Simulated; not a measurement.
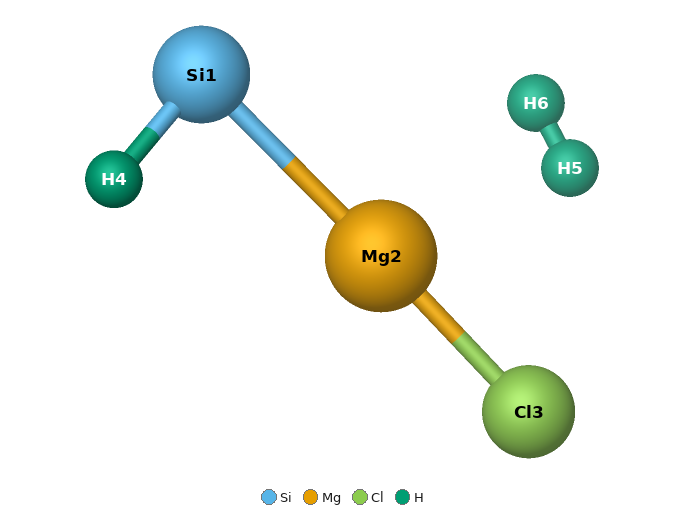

Numbered structure. The computed structure is the end point of a PBE-D4/def2-SVP optimisation. No frequency run is at hand to confirm it as a minimum.

### How are the neighbours of atom 1 arranged?

Si1 has 2 neighbours (Mg2 at 2.67, H4 at 1.56 Å); the arrangement is bent.

### How are the neighbours of atom 2 arranged?

Mg2 has 2 neighbours (Si1 at 2.67, Cl3 at 2.24 Å); the arrangement is linear.

The run behind this (6 atoms in its input) took 62 s on 2 threads of Intel Xeon Platinum 8488C. The host was shared with other jobs. The program was a development build.
